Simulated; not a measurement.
# Molecular dynamics, with input and output: TiH2BrClOF2 (part 1 of 3)

System: TiH2BrClOF2.
Method: RKS revPBE/def2-SVP.

It belongs to a series of runs on one base structure; here: dynamics from the highest image of the converged band. Figures and captions count atoms from 1; the log counts them from 0 in places.

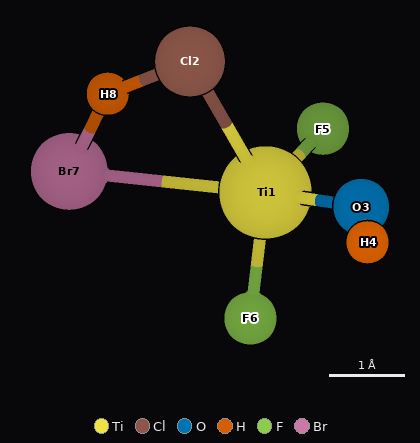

Fig. 1: The input geometry (ball-and-stick view, seen at a tilt; atoms are numbered from 1 in the order of the input). Sticks mark near contacts.

**Summary**

- outcome: finished
- mean temperature over the second half: 118 K
- trajectory: 200 steps, 100 fs
- ensemble: nve
- temperature in the input: 100.0 K
- time step: 0.5 fs
- potential energy (last step): −113170.2134 eV
- mean-field energy (last step): −113170.2134 eV
- largest force (length of the vector) (last step): 1.143 eV/Å
- hardware: 4 threads of Arm Neoverse V2, 24 GiB of memory available, shared host
- wall time: 5.4 min (CPU time 21 min)
- peak memory: 0.23 GiB

**Notes**

So short a trajectory is not equilibrated.

**Input**
```yaml
crystal:
  periodic: [false, false, false]
  atoms:
    - { symbol: Ti, position_ang: [-0.295187, 0.012783, -0.115556] }
    - { symbol: Cl, position_ang: [0.166574, 0.285745, 2.406981] }
    - { symbol: O, position_ang: [1.454901, -0.234174, -0.278456] }
    - { symbol: H, position_ang: [2.065799, -0.979738, -0.130942] }
    - { symbol: F, position_ang: [-0.579754, 1.594936, -0.788251] }
    - { symbol: F, position_ang: [-0.854876, -1.194405, -1.260838] }
    - { symbol: Br, position_ang: [-2.650331, -0.422713, 1.173838] }
    - { symbol: H, position_ang: [-1.320026, -0.014535, 2.235223] }
basis:
  gaussian: { orbitals: def2-SVP }
hamiltonian:
  xc: revpbe
md:
  timestep: 0.5
  n_steps: 200
  ensemble: nve
  temperature: 100.0
  initial_velocities: maxwell_boltzmann
  seed: 8024
```

Command:
```bash
dft run input.yaml --threads 4 --pin off --max-ram 5120MiB --backend cpu --events-out ev --progress --plain --runs-dir out
```

**Log**
```
Engine: dft, aarch64-unknown-linux-gnu
Functional definition: revPBE
  parameter kappa = 1.245
  parameter beta = 0.06672455060314922
  exchange = pbe_x(kappa = kappa, mu = beta*pi^2/3)
  correlation = pbe_c(beta = beta)
1475 factors; their error is unknown
mean field evaluation 1: about -113159.8720 eV, gradient 7.7e1 eV
mean field evaluation 2: about -112715.8145 eV, gradient 4.6e2 eV
mean field evaluation 4: about -113163.1602 eV, gradient 6.4e1 eV
mean field evaluation 8: about -113170.2684 eV, gradient 1.8e0 eV
mean field evaluation 16: about -113170.1813 eV, gradient 1.9e-3 eV
mean field -113170.18130068 eV, -4158.9274532961 hartree, gradient 7.2e-5 eV, S^2 0.000000; 0 other end points of the search recorded, 0 dependent functions left out
the calculation of the forces begins
reference -113170.18142380 eV, -4158.9274578204 hartree; 51, 51 occupied and 82, 82 virtual orbitals, 1475 factors
md step     0: t =     0.00 fs  T =   100.0 K  F+E_penalty+E_count = -113170.18130068 eV  E_kin = 0.077556 eV  conserved = -113170.10374468 eV  (31 SCF iters)
these checks for a lower state are left out or cut short: starts, cluster_reference, orbital_swaps, neighbouring_geometries, increment
1475 factors; their error is unknown
mean field -113170.18042578 eV, -4158.9274211441 hartree, gradient 2.3e-5 eV, S^2 0.000000; 0 other end points of the search recorded, 0 dependent functions left out
the calculation of the forces begins
reference -113170.18054885 eV, -4158.9274256667 hartree; 51, 51 occupied and 82, 82 virtual orbitals, 1475 factors
md step     1: t =     0.50 fs  T =    98.9 K  F+E_penalty+E_count = -113170.18042578 eV  E_kin = 0.076709 eV  conserved = -113170.10371703 eV  (34 SCF iters)
[... from here on the SCF iterations and repeated set-up lines of each step are left out, up to the last step ...]
md step     2: t =     1.00 fs  T =    95.8 K  F+E_penalty+E_count = -113170.17792381 eV  E_kin = 0.074270 eV  conserved = -113170.10365378 eV  (33 SCF iters)
md step     3: t =     1.50 fs  T =    91.8 K  F+E_penalty+E_count = -113170.17476927 eV  E_kin = 0.071183 eV  conserved = -113170.10358588 eV  (33 SCF iters)
md step     4: t =     2.00 fs  T =    88.3 K  F+E_penalty+E_count = -113170.17203212 eV  E_kin = 0.068493 eV  conserved = -113170.10353940 eV  (33 SCF iters)
md step     5: t =     2.50 fs  T =    86.3 K  F+E_penalty+E_count = -113170.17044092 eV  E_kin = 0.066908 eV  conserved = -113170.10353245 eV  (33 SCF iters)
md step     6: t =     3.00 fs  T =    85.8 K  F+E_penalty+E_count = -113170.17010549 eV  E_kin = 0.066539 eV  conserved = -113170.10356666 eV  (33 SCF iters)
md step     7: t =     3.50 fs  T =    86.2 K  F+E_penalty+E_count = -113170.17048864 eV  E_kin = 0.066861 eV  conserved = -113170.10362803 eV  (33 SCF iters)
md step     8: t =     4.00 fs  T =    86.3 K  F+E_penalty+E_count = -113170.17062754 eV  E_kin = 0.066936 eV  conserved = -113170.10369105 eV  (33 SCF iters)
md step     9: t =     4.50 fs  T =    84.9 K  F+E_penalty+E_count = -113170.16954469 eV  E_kin = 0.065819 eV  conserved = -113170.10372540 eV  (33 SCF iters)
md step    10: t =     5.00 fs  T =    81.2 K  F+E_penalty+E_count = -113170.16671831 eV  E_kin = 0.063008 eV  conserved = -113170.10371013 eV  (33 SCF iters)
md step    11: t =     5.50 fs  T =    75.8 K  F+E_penalty+E_count = -113170.16240188 eV  E_kin = 0.058756 eV  conserved = -113170.10364588 eV  (34 SCF iters)
md step    12: t =     6.00 fs  T =    69.7 K  F+E_penalty+E_count = -113170.15759356 eV  E_kin = 0.054032 eV  conserved = -113170.10356198 eV  (33 SCF iters)
md step    13: t =     6.50 fs  T =    64.6 K  F+E_penalty+E_count = -113170.15358350 eV  E_kin = 0.050081 eV  conserved = -113170.10350254 eV  (33 SCF iters)
md step    14: t =     7.00 fs  T =    61.6 K  F+E_penalty+E_count = -113170.15128098 eV  E_kin = 0.047780 eV  conserved = -113170.10350075 eV  (33 SCF iters)
md step    15: t =     7.50 fs  T =    60.8 K  F+E_penalty+E_count = -113170.15071575 eV  E_kin = 0.047160 eV  conserved = -113170.10355622 eV  (33 SCF iters)
md step    16: t =     8.00 fs  T =    61.1 K  F+E_penalty+E_count = -113170.15104470 eV  E_kin = 0.047410 eV  conserved = -113170.10363505 eV  (33 SCF iters)
md step    17: t =     8.50 fs  T =    61.1 K  F+E_penalty+E_count = -113170.15105946 eV  E_kin = 0.047366 eV  conserved = -113170.10369336 eV  (34 SCF iters)
md step    18: t =     9.00 fs  T =    59.5 K  F+E_penalty+E_count = -113170.14985631 eV  E_kin = 0.046153 eV  conserved = -113170.10370311 eV  (31 SCF iters)
md step    19: t =     9.50 fs  T =    56.2 K  F+E_penalty+E_count = -113170.14727510 eV  E_kin = 0.043611 eV  conserved = -113170.10366379 eV  (33 SCF iters)
md step    20: t =    10.00 fs  T =    52.0 K  F+E_penalty+E_count = -113170.14391943 eV  E_kin = 0.040322 eV  conserved = -113170.10359706 eV  (33 SCF iters)
md step    21: t =    10.50 fs  T =    48.1 K  F+E_penalty+E_count = -113170.14082857 eV  E_kin = 0.037296 eV  conserved = -113170.10353298 eV  (34 SCF iters)
md step    22: t =    11.00 fs  T =    45.8 K  F+E_penalty+E_count = -113170.13900805 eV  E_kin = 0.035511 eV  conserved = -113170.10349721 eV  (33 SCF iters)
md step    23: t =    11.50 fs  T =    45.8 K  F+E_penalty+E_count = -113170.13902179 eV  E_kin = 0.035519 eV  conserved = -113170.10350308 eV  (33 SCF iters)
md step    24: t =    12.00 fs  T =    48.0 K  F+E_penalty+E_count = -113170.14077718 eV  E_kin = 0.037229 eV  conserved = -113170.10354851 eV  (33 SCF iters)
md step    25: t =    12.50 fs  T =    51.5 K  F+E_penalty+E_count = -113170.14355875 eV  E_kin = 0.039942 eV  conserved = -113170.10361640 eV  (34 SCF iters)
md step    26: t =    13.00 fs  T =    55.0 K  F+E_penalty+E_count = -113170.14630197 eV  E_kin = 0.042623 eV  conserved = -113170.10367897 eV  (34 SCF iters)
md step    27: t =    13.50 fs  T =    57.2 K  F+E_penalty+E_count = -113170.14803275 eV  E_kin = 0.044326 eV  conserved = -113170.10370699 eV  (33 SCF iters)
md step    28: t =    14.00 fs  T =    57.6 K  F+E_penalty+E_count = -113170.14832077 eV  E_kin = 0.044637 eV  conserved = -113170.10368354 eV  (34 SCF iters)
md step    29: t =    14.50 fs  T =    56.6 K  F+E_penalty+E_count = -113170.14753335 eV  E_kin = 0.043917 eV  conserved = -113170.10361620 eV  (34 SCF iters)
md step    30: t =    15.00 fs  T =    55.7 K  F+E_penalty+E_count = -113170.14670590 eV  E_kin = 0.043167 eV  conserved = -113170.10353893 eV  (34 SCF iters)
md step    31: t =    15.50 fs  T =    56.1 K  F+E_penalty+E_count = -113170.14701714 eV  E_kin = 0.043522 eV  conserved = -113170.10349560 eV  (33 SCF iters)
md step    32: t =    16.00 fs  T =    58.8 K  F+E_penalty+E_count = -113170.14912456 eV  E_kin = 0.045612 eV  conserved = -113170.10351286 eV  (33 SCF iters)
md step    33: t =    16.50 fs  T =    63.4 K  F+E_penalty+E_count = -113170.15276659 eV  E_kin = 0.049185 eV  conserved = -113170.10358112 eV  (33 SCF iters)
md step    34: t =    17.00 fs  T =    68.6 K  F+E_penalty+E_count = -113170.15690185 eV  E_kin = 0.053240 eV  conserved = -113170.10366215 eV  (33 SCF iters)
md step    35: t =    17.50 fs  T =    72.9 K  F+E_penalty+E_count = -113170.16028757 eV  E_kin = 0.056574 eV  conserved = -113170.10371383 eV  (33 SCF iters)
md step    36: t =    18.00 fs  T =    75.3 K  F+E_penalty+E_count = -113170.16212393 eV  E_kin = 0.058410 eV  conserved = -113170.10371407 eV  (33 SCF iters)
md step    37: t =    18.50 fs  T =    75.7 K  F+E_penalty+E_count = -113170.16240162 eV  E_kin = 0.058733 eV  conserved = -113170.10366862 eV  (33 SCF iters)
md step    38: t =    19.00 fs  T =    75.1 K  F+E_penalty+E_count = -113170.16182755 eV  E_kin = 0.058226 eV  conserved = -113170.10360186 eV  (33 SCF iters)
md step    39: t =    19.50 fs  T =    74.7 K  F+E_penalty+E_count = -113170.16144680 eV  E_kin = 0.057903 eV  conserved = -113170.10354399 eV  (33 SCF iters)
md step    40: t =    20.00 fs  T =    75.6 K  F+E_penalty+E_count = -113170.16217149 eV  E_kin = 0.058653 eV  conserved = -113170.10351821 eV  (33 SCF iters)
md step    41: t =    20.50 fs  T =    78.5 K  F+E_penalty+E_count = -113170.16440914 eV  E_kin = 0.060874 eV  conserved = -113170.10353476 eV  (33 SCF iters)
md step    42: t =    21.00 fs  T =    82.9 K  F+E_penalty+E_count = -113170.16790054 eV  E_kin = 0.064313 eV  conserved = -113170.10358773 eV  (33 SCF iters)
md step    43: t =    21.50 fs  T =    87.9 K  F+E_penalty+E_count = -113170.17181092 eV  E_kin = 0.068154 eV  conserved = -113170.10365727 eV  (33 SCF iters)
md step    44: t =    22.00 fs  T =    92.0 K  F+E_penalty+E_count = -113170.17504934 eV  E_kin = 0.071335 eV  conserved = -113170.10371430 eV  (33 SCF iters)
md step    45: t =    22.50 fs  T =    94.1 K  F+E_penalty+E_count = -113170.17672708 eV  E_kin = 0.072997 eV  conserved = -113170.10373037 eV  (33 SCF iters)
md step    46: t =    23.00 fs  T =    94.0 K  F+E_penalty+E_count = -113170.17658898 eV  E_kin = 0.072894 eV  conserved = -113170.10369450 eV  (33 SCF iters)
md step    47: t =    23.50 fs  T =    92.3 K  F+E_penalty+E_count = -113170.17518944 eV  E_kin = 0.071570 eV  conserved = -113170.10361956 eV  (33 SCF iters)
md step    48: t =    24.00 fs  T =    90.4 K  F+E_penalty+E_count = -113170.17367004 eV  E_kin = 0.070125 eV  conserved = -113170.10354499 eV  (33 SCF iters)
md step    49: t =    24.50 fs  T =    89.8 K  F+E_penalty+E_count = -113170.17316655 eV  E_kin = 0.069654 eV  conserved = -113170.10351277 eV  (33 SCF iters)
md step    50: t =    25.00 fs  T =    91.1 K  F+E_penalty+E_count = -113170.17416920 eV  E_kin = 0.070627 eV  conserved = -113170.10354228 eV  (33 SCF iters)
md step    51: t =    25.50 fs  T =    93.6 K  F+E_penalty+E_count = -113170.17623336 eV  E_kin = 0.072618 eV  conserved = -113170.10361582 eV  (33 SCF iters)
md step    52: t =    26.00 fs  T =    96.1 K  F+E_penalty+E_count = -113170.17824227 eV  E_kin = 0.074551 eV  conserved = -113170.10369142 eV  (33 SCF iters)
md step    53: t =    26.50 fs  T =    97.1 K  F+E_penalty+E_count = -113170.17904133 eV  E_kin = 0.075312 eV  conserved = -113170.10372979 eV  (33 SCF iters)
md step    54: t =    27.00 fs  T =    95.8 K  F+E_penalty+E_count = -113170.17804156 eV  E_kin = 0.074326 eV  conserved = -113170.10371522 eV  (33 SCF iters)
md step    55: t =    27.50 fs  T =    92.6 K  F+E_penalty+E_count = -113170.17547028 eV  E_kin = 0.071812 eV  conserved = -113170.10365863 eV  (33 SCF iters)
md step    56: t =    28.00 fs  T =    88.5 K  F+E_penalty+E_count = -113170.17220908 eV  E_kin = 0.068621 eV  conserved = -113170.10358811 eV  (33 SCF iters)
md step    57: t =    28.50 fs  T =    84.9 K  F+E_penalty+E_count = -113170.16936749 eV  E_kin = 0.065835 eV  conserved = -113170.10353269 eV  (33 SCF iters)
md step    58: t =    29.00 fs  T =    82.9 K  F+E_penalty+E_count = -113170.16781888 eV  E_kin = 0.064305 eV  conserved = -113170.10351363 eV  (33 SCF iters)
md step    59: t =    29.50 fs  T =    82.9 K  F+E_penalty+E_count = -113170.16786565 eV  E_kin = 0.064328 eV  conserved = -113170.10353719 eV  (33 SCF iters)
md step    60: t =    30.00 fs  T =    84.5 K  F+E_penalty+E_count = -113170.16913541 eV  E_kin = 0.065541 eV  conserved = -113170.10359401 eV  (33 SCF iters)
md step    61: t =    30.50 fs  T =    86.5 K  F+E_penalty+E_count = -113170.17073114 eV  E_kin = 0.067070 eV  conserved = -113170.10366112 eV  (33 SCF iters)
md step    62: t =    31.00 fs  T =    87.5 K  F+E_penalty+E_count = -113170.17159842 eV  E_kin = 0.067890 eV  conserved = -113170.10370834 eV  (33 SCF iters)
md step    63: t =    31.50 fs  T =    86.8 K  F+E_penalty+E_count = -113170.17099946 eV  E_kin = 0.067289 eV  conserved = -113170.10371013 eV  (33 SCF iters)
md step    64: t =    32.00 fs  T =    84.1 K  F+E_penalty+E_count = -113170.16890434 eV  E_kin = 0.065244 eV  conserved = -113170.10366001 eV  (33 SCF iters)
md step    65: t =    32.50 fs  T =    80.6 K  F+E_penalty+E_count = -113170.16608033 eV  E_kin = 0.062501 eV  conserved = -113170.10357937 eV  (33 SCF iters)
md step    66: t =    33.00 fs  T =    77.7 K  F+E_penalty+E_count = -113170.16375563 eV  E_kin = 0.060245 eV  conserved = -113170.10351057 eV  (33 SCF iters)
md step    67: t =    33.50 fs  T =    76.7 K  F+E_penalty+E_count = -113170.16297361 eV  E_kin = 0.059481 eV  conserved = -113170.10349301 eV  (33 SCF iters)
md step    68: t =    34.00 fs  T =    78.0 K  F+E_penalty+E_count = -113170.16400062 eV  E_kin = 0.060464 eV  conserved = -113170.10353690 eV  (33 SCF iters)
md step    69: t =    34.50 fs  T =    80.7 K  F+E_penalty+E_count = -113170.16617375 eV  E_kin = 0.062558 eV  conserved = -113170.10361600 eV  (33 SCF iters)
md step    70: t =    35.00 fs  T =    83.3 K  F+E_penalty+E_count = -113170.16829445 eV  E_kin = 0.064609 eV  conserved = -113170.10368580 eV  (33 SCF iters)
md step    71: t =    35.50 fs  T =    84.6 K  F+E_penalty+E_count = -113170.16930204 eV  E_kin = 0.065590 eV  conserved = -113170.10371167 eV  (33 SCF iters)
md step    72: t =    36.00 fs  T =    84.0 K  F+E_penalty+E_count = -113170.16880992 eV  E_kin = 0.065125 eV  conserved = -113170.10368471 eV  (33 SCF iters)
md step    73: t =    36.50 fs  T =    82.0 K  F+E_penalty+E_count = -113170.16724440 eV  E_kin = 0.063622 eV  conserved = -113170.10362253 eV  (33 SCF iters)
md step    74: t =    37.00 fs  T =    80.0 K  F+E_penalty+E_count = -113170.16558676 eV  E_kin = 0.062032 eV  conserved = -113170.10355456 eV  (33 SCF iters)
md step    75: t =    37.50 fs  T =    79.2 K  F+E_penalty+E_count = -113170.16491315 eV  E_kin = 0.061404 eV  conserved = -113170.10350908 eV  (33 SCF iters)
md step    76: t =    38.00 fs  T =    80.5 K  F+E_penalty+E_count = -113170.16594579 eV  E_kin = 0.062442 eV  conserved = -113170.10350343 eV  (33 SCF iters)
md step    77: t =    38.50 fs  T =    84.1 K  F+E_penalty+E_count = -113170.16877350 eV  E_kin = 0.065234 eV  conserved = -113170.10353996 eV  (34 SCF iters)
md step    78: t =    39.00 fs  T =    89.2 K  F+E_penalty+E_count = -113170.17281584 eV  E_kin = 0.069211 eV  conserved = -113170.10360505 eV  (33 SCF iters)
md step    79: t =    39.50 fs  T =    94.6 K  F+E_penalty+E_count = -113170.17704099 eV  E_kin = 0.073368 eV  conserved = -113170.10367262 eV  (33 SCF iters)
md step    80: t =    40.00 fs  T =    98.9 K  F+E_penalty+E_count = -113170.18037989 eV  E_kin = 0.076667 eV  conserved = -113170.10371276 eV  (32 SCF iters)
md step    81: t =    40.50 fs  T =   101.2 K  F+E_penalty+E_count = -113170.18219963 eV  E_kin = 0.078497 eV  conserved = -113170.10370286 eV  (33 SCF iters)
md step    82: t =    41.00 fs  T =   101.9 K  F+E_penalty+E_count = -113170.18263698 eV  E_kin = 0.078993 eV  conserved = -113170.10364417 eV  (33 SCF iters)
md step    83: t =    41.50 fs  T =   101.9 K  F+E_penalty+E_count = -113170.18257453 eV  E_kin = 0.079009 eV  conserved = -113170.10356540 eV  (33 SCF iters)
md step    84: t =    42.00 fs  T =   102.7 K  F+E_penalty+E_count = -113170.18319753 eV  E_kin = 0.079687 eV  conserved = -113170.10351096 eV  (32 SCF iters)
md step    85: t =    42.50 fs  T =   105.5 K  F+E_penalty+E_count = -113170.18532277 eV  E_kin = 0.081809 eV  conserved = -113170.10351413 eV  (33 SCF iters)
md step    86: t =    43.00 fs  T =   110.0 K  F+E_penalty+E_count = -113170.18889992 eV  E_kin = 0.085325 eV  conserved = -113170.10357447 eV  (33 SCF iters)
md step    87: t =    43.50 fs  T =   115.2 K  F+E_penalty+E_count = -113170.19301936 eV  E_kin = 0.089361 eV  conserved = -113170.10365791 eV  (33 SCF iters)
md step    88: t =    44.00 fs  T =   119.5 K  F+E_penalty+E_count = -113170.19642267 eV  E_kin = 0.092703 eV  conserved = -113170.10372003 eV  (33 SCF iters)
md step    89: t =    44.50 fs  T =   121.8 K  F+E_penalty+E_count = -113170.19817597 eV  E_kin = 0.094444 eV  conserved = -113170.10373234 eV  (33 SCF iters)
md step    90: t =    45.00 fs  T =   121.7 K  F+E_penalty+E_count = -113170.19810917 eV  E_kin = 0.094415 eV  conserved = -113170.10369457 eV  (33 SCF iters)
md step    91: t =    45.50 fs  T =   120.2 K  F+E_penalty+E_count = -113170.19683021 eV  E_kin = 0.093202 eV  conserved = -113170.10362804 eV  (33 SCF iters)
md step    92: t =    46.00 fs  T =   118.4 K  F+E_penalty+E_count = -113170.19539228 eV  E_kin = 0.091828 eV  conserved = -113170.10356406 eV  (33 SCF iters)
md step    93: t =    46.50 fs  T =   117.7 K  F+E_penalty+E_count = -113170.19481482 eV  E_kin = 0.091287 eV  conserved = -113170.10352800 eV  (33 SCF iters)
md step    94: t =    47.00 fs  T =   118.8 K  F+E_penalty+E_count = -113170.19567350 eV  E_kin = 0.092140 eV  conserved = -113170.10353327 eV  (33 SCF iters)
md step    95: t =    47.50 fs  T =   121.6 K  F+E_penalty+E_count = -113170.19788354 eV  E_kin = 0.094306 eV  conserved = -113170.10357758 eV  (33 SCF iters)
md step    96: t =    48.00 fs  T =   125.2 K  F+E_penalty+E_count = -113170.20073527 eV  E_kin = 0.097091 eV  conserved = -113170.10364380 eV  (33 SCF iters)
md step    97: t =    48.50 fs  T =   128.3 K  F+E_penalty+E_count = -113170.20317105 eV  E_kin = 0.099467 eV  conserved = -113170.10370430 eV  (33 SCF iters)
md step    98: t =    49.00 fs  T =   129.6 K  F+E_penalty+E_count = -113170.20422831 eV  E_kin = 0.100498 eV  conserved = -113170.10373051 eV  (33 SCF iters)
md step    99: t =    49.50 fs  T =   128.7 K  F+E_penalty+E_count = -113170.20349096 eV  E_kin = 0.099787 eV  conserved = -113170.10370347 eV  (34 SCF iters)
md step   100: t =    50.00 fs  T =   126.0 K  F+E_penalty+E_count = -113170.20134847 eV  E_kin = 0.097716 eV  conserved = -113170.10363289 eV  (34 SCF iters)
md step   101: t =    50.50 fs  T =   122.9 K  F+E_penalty+E_count = -113170.19885645 eV  E_kin = 0.095303 eV  conserved = -113170.10355301 eV  (34 SCF iters)
md step   102: t =    51.00 fs  T =   120.8 K  F+E_penalty+E_count = -113170.19721167 eV  E_kin = 0.093704 eV  conserved = -113170.10350787 eV  (33 SCF iters)
md step   103: t =    51.50 fs  T =   120.6 K  F+E_penalty+E_count = -113170.19709083 eV  E_kin = 0.093567 eV  conserved = -113170.10352335 eV  (34 SCF iters)
md step   104: t =    52.00 fs  T =   122.1 K  F+E_penalty+E_count = -113170.19826363 eV  E_kin = 0.094675 eV  conserved = -113170.10358900 eV  (34 SCF iters)
```
